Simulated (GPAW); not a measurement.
# The Ti K absorption edge of TiC

TiC in the cubic space group Fm3̄m; a = 4.328 Å. The nearest neighbours of the Ti atom in question are six C at 2.16 Å. The Ti K edge was computed with LDA in GPAW, from dipole transitions into the empty bands. One of the 16 atoms of the repeated cell carries a core hole, and the excited electron sits in the lowest empty state. Each line is drawn as a Gaussian of 0.94 eV full width that widens to 3.5 eV at 25 eV.

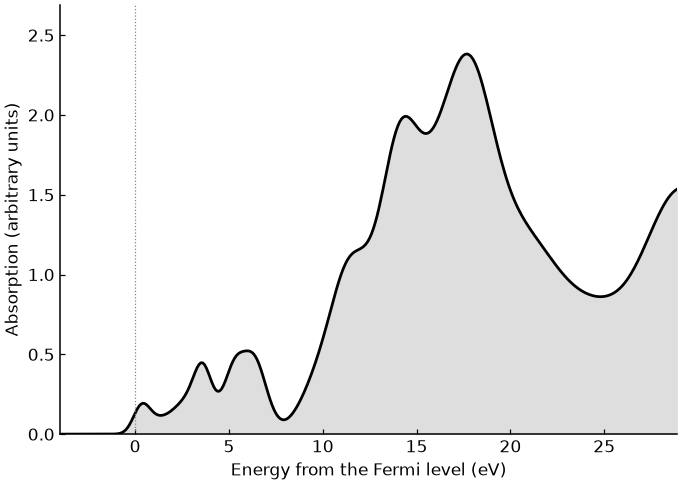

**At what energy does the curve first reach half of its greatest height?** At about 12.3 eV.

**At what energy does the absorption peak in the range shown?** 17.7 eV above the Fermi level.

**Where does the second highest maximum lie, and how high is it beside the highest?** At 14.4 eV, with 84 % of the height.

Quadrupole transitions into the 3d states, which add to the pre-edge, are left out. Only 6.1 Å part a hole from its images, so a larger cell could change the shape somewhat.

What the underlying runs cost (GPAW, LDA, TiC, 16 atoms, k-mesh 5×5×5, cutoff 500 eV), all on 4 MPI ranks of Arm Neoverse V2, shared host:

| run | spectrum's k-mesh | empty bands | core hole | wall time |
| --- | --- | --- | --- | --- |
| SCF | – | – | – | 33 s |
| core-level spectrum | 6×6×6 | 125 | XCH | 92 s |
